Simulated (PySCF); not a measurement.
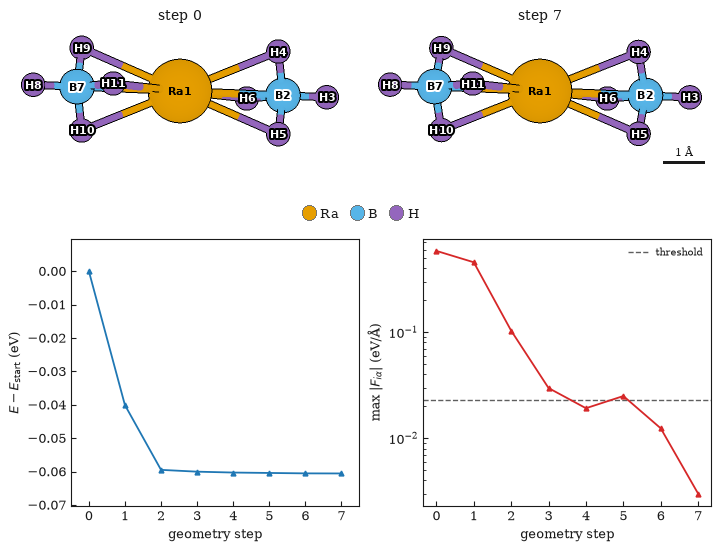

First and last geometry of a relaxation of RaB$_{2}$H$_{8}$, with the history of the run. The picture is a ball-and-stick view, seen at a tilt.

Theory: RKS TPSS, Ra CRENBL with ECP78, B def2-SVP, H def2-SVP; non-relativistic Hamiltonian with scalar-relativistic core potentials; density fitting in PySCF 2.14.0. (symmetry kept (D3d))

Did the run converge, and what did it change?

It converged. After 7 geometry steps the energy has fallen by 0.061 eV. Largest force component: 0.58 eV/Å at the start, 0.003 eV/Å at the end. The largest moves after the best rigid fit, 0.081 Å, are those of H3 and H8. By element the largest moves are H 0.081 Å, B 0.068 Å. Ra stays in place. Among the contacts that change: Ra1–B2 2.818 → 2.886 Å, B2–H3 1.200 → 1.213 Å, B2–H4 1.250 → 1.259 Å, Ra1–H10 2.676 → 2.680 Å. Among the angles between lasting bonds that change: Ra1–H11–B7 83.3° → 86.2°, H4–B2–H5 109.5° → 106.8°, H3–B2–H4 109.4° → 112.0°.

The PySCF run behind this (11 atoms in its input) took 38 s on 2 threads of Arm Neoverse V1. The host was shared with other jobs, which can slow a run.
